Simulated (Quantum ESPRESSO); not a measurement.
# 1T-CdCl2, 1 layer: a series in biaxial strain, part 3 of 7

Aim: how the results for 1T-CdCl2, 1 layer change with biaxial strain.

Quantum ESPRESSO 7.5; plane-wave DFT, PBE, GBRV ultrasoft pseudopotentials.

So far. Step 2 (Variable-cell relaxation of the reference):  The last row is no step: it is a fresh SCF in the final cell with a new plane-wave basis, +1 meV from the row before. Step 3 (Relaxation with pw.x, -4 %): The relaxation lowers the energy by 14 meV an atom.

### Step 4. Self-consistent run, -4 %

The self-consistent run of this member.

m0.scf.in reads:

```
&control
  prefix = 'm0.scf'
  outdir = './out'
  pseudo_dir = './pseudo'
  calculation = 'scf'
  tprnfor = .true.
/
&system
  ibrav = 0
  nat = 3
  ntyp = 2
  ecutwfc = 40
  ecutrho = 200
  occupations = 'smearing'
  smearing = 'fd'
  degauss = 0.002
  nbnd = 17
/
&electrons
  conv_thr = 1e-09
  mixing_beta = 0.4
  electron_maxstep = 120
  mixing_mode = 'plain'
/
ATOMIC_SPECIES
  Cl  35.4500  cl_pbe_v1.4.uspp.F.UPF
  Cd  112.4140  cd_pbe_v1.uspp.F.UPF
CELL_PARAMETERS angstrom
  3.73920436800000 0.00000000000000 0.00000000000000
  -1.86960218400000 3.23824597248000 0.00000000000000
  0.00000000000000 0.00000000000000 16.78885438200000
ATOMIC_POSITIONS crystal
  Cl  0.666666666700 0.333333333300 0.408999756600
  Cd  0.000000000000 0.000000000000 0.500000000000
  Cl  0.333333333300 0.666666666700 0.591000243400
K_POINTS automatic
  12 12 1 0 0 0
```

Command:

```
> OMP_NUM_THREADS=1 mpirun -n 4 pw.x -nk 4 -in m0.scf.in > m0.scf.out
```

The log of the run:

```text
[banner, memory and clock lines left out]
Program PWSCF v.7.5 starts
[citation notice left out]

[...]
Message from routine setup:
[...]
bravais-lattice index     =            0
     lattice parameter (alat)  =       7.0661  a.u.
     unit-cell volume          =    1371.8502 (a.u.)^3
     number of atoms/cell      =            3
     number of atomic types    =            2
     number of electrons       =        26.00
     number of Kohn-Sham states=           17
     kinetic-energy cutoff     =      40.0000  Ry
     charge density cutoff     =     200.0000  Ry
     scf convergence threshold =      1.0E-09
     mixing beta               =       0.4000
     number of iterations used =            8  plain     mixing
     Exchange-correlation= SLA  PW   PBE  PBE
                           (   1   4   3   4   0   0   0)

[...]
PseudoPot. # 1 for Cl read from file:
     ./pseudo/cl_pbe_v1.4.uspp.F.UPF
     Pseudo is Ultrasoft + core correction, Zval =  7.0
     Generated by new atomic code, or converted to UPF format
     Using radial grid of  909 points,  6 beta functions with:
                l(1) =   0
                l(2) =   0
                l(3) =   1
                l(4) =   1
                l(5) =   2
                l(6) =   2
     Q(r) pseudized with  8 coefficients,  rinner =    1.300   1.300   1.300
                                                       1.300   1.300

     PseudoPot. # 2 for Cd read from file:
     ./pseudo/cd_pbe_v1.uspp.F.UPF
     Pseudo is Ultrasoft + core correction, Zval = 12.0
     Generated by new atomic code, or converted to UPF format
     Using radial grid of  889 points,  6 beta functions with:
                l(1) =   0
                l(2) =   0
                l(3) =   1
                l(4) =   1
                l(5) =   2
                l(6) =   2
     Q(r) pseudized with  6 coefficients,  rinner =    1.000   1.000   1.000
                                                       1.000   1.000

     atomic species   valence    mass     pseudopotential
     Cl                7.00    35.45000     Cl( 1.00)
     Cd               12.00   112.41400     Cd( 1.00)

     12 Sym. Ops., with inversion, found

[...]
number of k points=    19  Fermi-Dirac smearing, width (Ry)=  0.0020
[...]
Dense  grid:    65459 G-vectors     FFT dimensions: (  32,  32, 144)

     Smooth grid:    46969 G-vectors     FFT dimensions: (  30,  30, 128)

     Check: negative core charge=   -0.000001

     Initial potential from superposition of free atoms

     starting charge      25.4999, renormalised to      26.0000

     negative rho (up, down):  5.422E-02 0.000E+00
     Starting wfcs are   17 randomized atomic wfcs

     per-process dynamical memory:    50.7 Mb

     Self-consistent Calculation

     iteration #  1     ecut=    40.00 Ry     beta= 0.40
     Davidson diagonalization with overlap
     ethr =  1.00E-02,  avg # of iterations =  5.3

     Threshold (ethr) on eigenvalues was too large:
     Diagonalizing with lowered threshold

     Davidson diagonalization with overlap
     ethr =  1.60E-04,  avg # of iterations =  6.5

     negative rho (up, down):  5.360E-02 0.000E+00

     total energy              =    -181.53588075 Ry
     estimated scf accuracy    <       0.04138460 Ry

     iteration #  2     ecut=    40.00 Ry     beta= 0.40
[...]
negative rho (up, down):  5.315E-02 0.000E+00

[...]
total energy              =    -181.54223692 Ry
     estimated scf accuracy    <       0.00643779 Ry

     iteration #  3     ecut=    40.00 Ry     beta= 0.40
[...]
negative rho (up, down):  5.269E-02 0.000E+00

[...]
total energy              =    -181.54269279 Ry
     estimated scf accuracy    <       0.00161329 Ry

     iteration #  4     ecut=    40.00 Ry     beta= 0.40
[...]
negative rho (up, down):  5.252E-02 0.000E+00

[...]
total energy              =    -181.54281761 Ry
     estimated scf accuracy    <       0.00015208 Ry

     iteration #  5     ecut=    40.00 Ry     beta= 0.40
[...]
negative rho (up, down):  5.252E-02 0.000E+00

[...]
total energy              =    -181.54285538 Ry
     estimated scf accuracy    <       0.00000690 Ry

     iteration #  6     ecut=    40.00 Ry     beta= 0.40
[...]
negative rho (up, down):  5.252E-02 0.000E+00

[...]
total energy              =    -181.54285913 Ry
     estimated scf accuracy    <       0.00000058 Ry

     iteration #  7     ecut=    40.00 Ry     beta= 0.40
[...]
negative rho (up, down):  5.252E-02 0.000E+00

[...]
total energy              =    -181.54285937 Ry
     estimated scf accuracy    <       0.00000007 Ry

     iteration #  8     ecut=    40.00 Ry     beta= 0.40
[...]
negative rho (up, down):  5.252E-02 0.000E+00

[...]
total energy              =    -181.54285940 Ry
     estimated scf accuracy    <          8.9E-09 Ry

     iteration #  9     ecut=    40.00 Ry     beta= 0.40
[...]
negative rho (up, down):  5.252E-02 0.000E+00

[...]
End of self-consistent calculation

          k = 0.0000 0.0000 0.0000 (  5841 PWs)   bands (ev):

   -17.5678 -17.0913 -10.3655 -10.3655 -10.2282  -9.9660  -9.9660  -6.8196
    -4.8442  -4.4176  -4.4176  -3.8656  -3.8656   0.0608   2.4491   3.4747
     3.7688

          k = 0.0000 0.0962 0.0000 (  5821 PWs)   bands (ev):

   -17.5360 -17.0839 -10.3531 -10.3497 -10.2071  -9.9734  -9.9685  -6.8284
    -4.8108  -4.5966  -4.4647  -4.0449  -3.8855   0.2538   2.7092   3.5509
     3.8584

[...]
the Fermi energy is    -2.6759 ev

!    total energy              =    -181.54285942 Ry
     estimated scf accuracy    <          5.6E-10 Ry
     smearing contrib. (-TS)   =       0.00000000 Ry
     internal energy E=F+TS    =    -181.54285942 Ry

     The total energy is F=E-TS. E is the sum of the following terms:
     one-electron contribution =    -612.44125687 Ry
     hartree contribution      =     316.22980811 Ry
     xc contribution           =     -58.32654594 Ry
     ewald contribution        =     172.99513528 Ry

     convergence has been achieved in   9 iterations

     negative rho (up, down):  5.252E-02 0.000E+00

     Forces acting on atoms (cartesian axes, Ry/au):

     atom    1 type  1   force =     0.00000000   -0.00000000   -0.00008805
     atom    2 type  2   force =     0.00000000    0.00000000    0.00000000
     atom    3 type  1   force =     0.00000000    0.00000000    0.00008805

     Total force =     0.000125     Total SCF correction =     0.000031
     SCF correction compared to forces is large: reduce conv_thr to get better values

[...]
```

Wall time 13 s (4 MPI ranks of Arm Neoverse V1, shared host); peak memory 0.36 GiB; 54 s of CPU time.

Read from the output:

| Property | Result |
| --- | --- |
| free energy | -2470.0164 eV |
| valence top, on the run's zero | -3.866 eV |
| conduction bottom, on the run's zero | 0.06076 eV |
| gap by band count | 3.926 eV |

### Step 5. Electrostatic potential, -4 %

plot_num = 11 writes the bare and Hartree potential, from which vacuum levels or, in a crystal, the mean potential are read.

m0.pot.in reads:

```
&inputpp
  prefix = 'm0.scf'
  outdir = './out'
  filplot = 'm0.pot.dat'
  plot_num = 11
/
```

Command:

```
> OMP_NUM_THREADS=1 mpirun -n 4 pp.x -in m0.pot.in > m0.pot.out
```

The log of the run:

```text
[banner, memory and clock lines left out]
Program POST-PROC v.7.5 starts

          URL

     ./out/m0.scf.save/

     IMPORTANT: XC functional enforced from input :
     Exchange-correlation= PBE
                           (   1   4   3   4   0   0   0)
     Any further DFT definition will be discarded
     Please, verify this is what you really want

     Check: negative core charge=   -0.000001

     negative rho (up, down):  5.252E-02 0.000E+00

     Calling punch_plot, plot_num =  11
     Writing data to file  m0.pot.dat
     Message from routine chdens:
     namelist plot not found or invalid, exiting
```

The job ended after 0.97 s (4 MPI ranks; peak memory 0.09 GiB; 3.6 s of CPU time).

This step gave:

| Property | Result |
| --- | --- |
| slope of the potential above | 1.32e-4 eV/Å |
| upper vacuum line continued to the top atoms, over the valence top | 7.866 eV |
| slope of the potential below | -8.85e-5 eV/Å |
| lower vacuum line continued to the bottom atoms, over the valence top | 7.866 eV |
| vacuum level at the upper face over the valence top of the mesh | 7.867 eV |
| vacuum level at the lower face over the valence top of the mesh | 7.867 eV |

Electrostatic potential energy of an electron; zero at the highest filled level of the SCF mesh. The potential energy, planar mean by z:

```
z (Å)  potential energy, planar mean (eV)
    0                                7.87
    1                                7.87
    2                                7.87
    3                                7.87
    4                                7.86
    5                                7.80
    6                                5.81
    7                               -7.50
    8                               -3.65
    9                               -1.99
   10                               -7.44
   11                                6.87
   12                                7.83
   13                                7.87
   14                                7.87
   15                                7.87
   16                                7.87
```

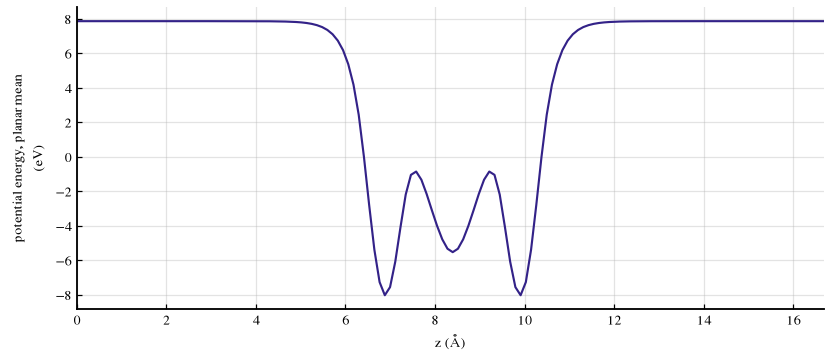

Potential energy, planar mean against z.

(Part 3 of 7 ends here.)

[Logs are printed without paths, hosts, clocks, repeated set-up lines and the standing remarks that a program may print on its own settings, such as how far it seeks lower states.]

[Hosts, paths, dates, database ids (printed as entryN), source tags and the programs' standing remarks are cut or masked in the printed files.]

[Maps of the electrostatic potential energy from the unnamed code leave out the sawtooth potential of an applied field or a dipole correction, so their vacuum need not be flat; planar profiles and work functions include it.]
